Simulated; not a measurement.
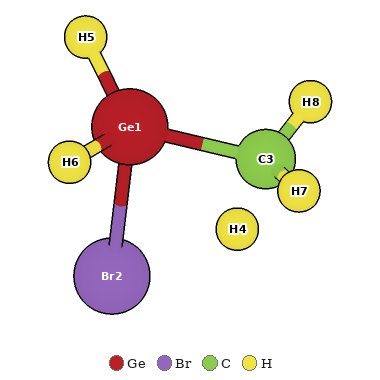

The system is the reacting system CH5BrGe (fragments CH₅BrGe where the first distance is long, CH₄Ge + BrH where the second is long); the picture shows the reference structure. First axis: distance Br2–H4 (bond that forms). Second axis: distance C3–H4 (bond that breaks). Relaxed at each point: all other coordinates. The grid has 9 × 9 points. Points are written as (first, second). All energies are given in eV relative to a guessed transition structure relaxed with its forming and breaking bonds held. Energies and slopes of some neighbouring points disagree (a jump in structure or state, or too coarse a mesh). The reference is spin-restricted, so regions where a bond is pulled apart into radicals lie too high. Computed with RKS B3LYP-D4/def2-SVP.

Its coordinates:

```xyz
8

Ge   -0.7001   -0.5446   -0.4291
Br    1.9739   -0.9007   -1.1768
C     0.0982    0.7674    0.7365
H     1.3205    0.3998    0.1969
H    -1.4112   -0.1390   -1.7298
H    -1.1379   -1.9222    0.0931
H     0.0238    0.5328    1.8063
H    -0.1672    1.8066    0.5030
```

Range: distance Br2–H4 (bond that forms) from 1.359 to 2.559 Å; distance C3–H4 (bond that breaks) from 0.963 to 2.463 Å.

Predict the map.

Answer. The lowest grid point is at (2.559 Å, 1.074 Å), −1.88 eV from a guessed transition structure relaxed with its forming and breaking bonds held. It lies at the edge of the scanned range, so the true minimum may lie outside. Some other grid points that lie below all their computed neighbours, which need not make them true minima: (1.448 Å, 2.232 Å) (2.63 eV higher). The highest grid point, (1.359 Å, 0.963 Å), lies 6.18 eV above the lowest.

| second ↓, first → | 1.359 | 1.448 | 1.571 | 1.711 | 1.864 | 2.026 | 2.197 | 2.375 | 2.559 |
| --- | --- | --- | --- | --- | --- | --- | --- | --- | --- |
| 2.463 | 0.85 | 0.76 | 0.90 | 1.24 | 1.59 | 1.89 | 2.14 | 2.62 | 2.62 |
| 2.232 | 0.86 | 0.75 | 0.87 | 1.19 | 1.54 | 2.06 | 2.10 | 2.09 | 2.06 |
| 2.010 | 0.89 | 0.75 | 0.84 | 1.12 | 1.46 | 1.55 | 1.51 | 1.45 | 1.39 |
| 1.797 | 0.99 | 0.80 | 0.82 | 1.15 | 1.05 | 0.92 | 0.81 | 0.71 | 0.62 |
| 1.594 | 1.19 | 0.92 | 1.07 | 0.73 | 0.46 | 0.22 | 0.03 | −0.12 | −0.23 |
| 1.403 | 1.54 | 1.55 | 0.86 | 0.30 | −0.14 | −0.47 | −0.72 | −0.92 | −1.06 |
| 1.228 | 2.12 | 1.76 | 0.80 | 0.03 | −0.55 | −0.98 | −1.30 | −1.53 | −1.70 |
| 1.074 | 3.07 | 2.35 | 1.14 | 0.18 | −0.53 | −1.05 | −1.43 | −1.69 | −1.88 |
| 0.963 | 4.30 | 3.33 | 1.95 | 0.84 | 0.02 | −0.56 | −0.98 | −1.27 | −1.47 |

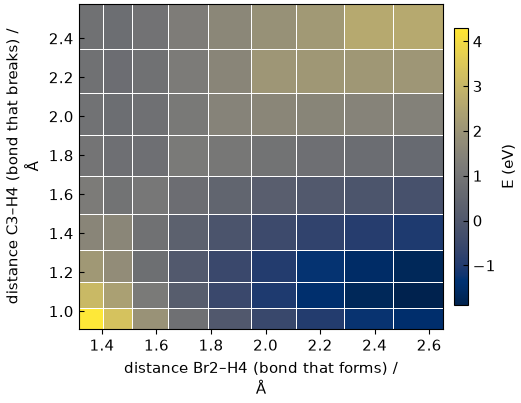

The picture shows one coloured cell a grid point.

The whole map (81 points run) took 25 min on 1 thread of Intel(R) Xeon(R) Platinum 8488C (Sapphire Rapids), on a shared host.
